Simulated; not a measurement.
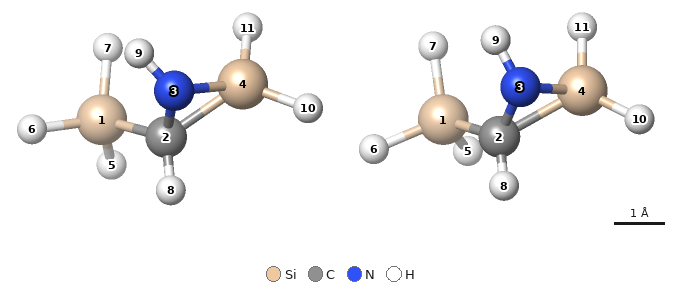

Two geometries of CH$_{7}$NSi$_{2}$ (coarse preliminary run), drawn at one scale. One is the start of a relaxation, the other its converged end. Style: ball-and-stick. Shown at a tilt.

Theory: RKS PBE-D4/def2-SVP. Set-up: force threshold 0.03 eV/Å; at most 200 steps.

Q: Which geometry has the lower energy?

A: The left one is the relaxed one. The start comes from a force field. Over 7 accepted moves (9 points after the start) the energy falls by 0.887 eV. The largest force component goes from 4 to 0.016 eV/Å. The line search rejected the trial steps at points 3, 7 of the run, counted from 0. The largest move after the best rigid fit is that of H9, 0.50 Å. Largest moves by element: H 0.50 Å, Si 0.24 Å, N 0.20 Å, C 0.19 Å. Some distances before and after: C2–N3 1.418 → 1.508 Å, Si4–H11 1.411 → 1.497 Å, Si1–C2 1.804 → 1.884 Å, C2–H8 1.038 → 1.109 Å. Bond angles that change, for instance: N3–Si4–H11 105.2° → 120.9°, Si4–N3–H9 108.8° → 120.9°, N3–Si4–H10 104.5° → 116.0°. Among other motions, torsion angles change about Si1–C2 by about 30°. Cost: 15 s on 2 threads of AMD EPYC 7B13 (shared host).
